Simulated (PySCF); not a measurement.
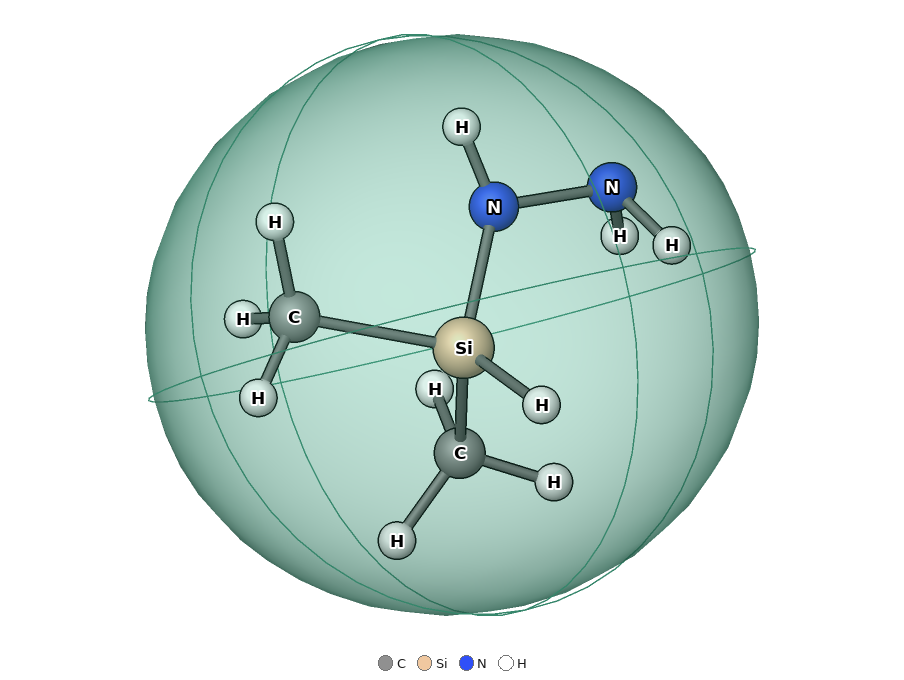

The ellipsoid shows the static dipole polarisability: its half-axes are proportional to the principal values. Geometry: a distorted geometry made from a computed GFN2-xTB structure, not a minimum. Method: CAM-B3LYP/def2-SVPD (PySCF 2.14.0).

### How large and how anisotropic is the polarisability?

Principal values 68.0, 70.3, 78.6 bohr³; mean 72.3 bohr³ (10.71 Å³); anisotropy 9.6 bohr³, so the longest axis is 1.16 times the shortest.

Run time: the TDDFT CAM-B3LYP/def2-SVPD run behind this (15 atoms in its input) took 60 s of wall time on one thread (processor not recorded).
